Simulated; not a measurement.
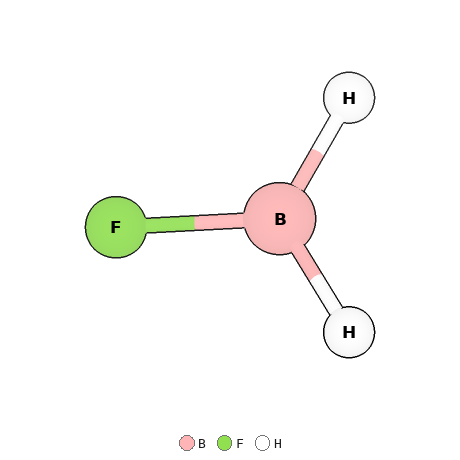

The geometry was computed by an optimisation with PBE0-D4/def2-TZVP. Level of theory: RKS PBE0-D4/def2-TZVPP.

Predict the main results.

The species is BFH₂.
- HOMO energy (Kohn–Sham orbital): −9.32 eV
- LUMO energy (Kohn–Sham orbital): −1.17 eV
- HOMO–LUMO gap: 8.16 eV

Timing: the PBE0-D4/def2-TZVPP run behind this (4 atoms in its input) needed 0.35 s (wall time) on 2 threads of Arm Neoverse V2. The host was shared with other jobs. The program was a development build.
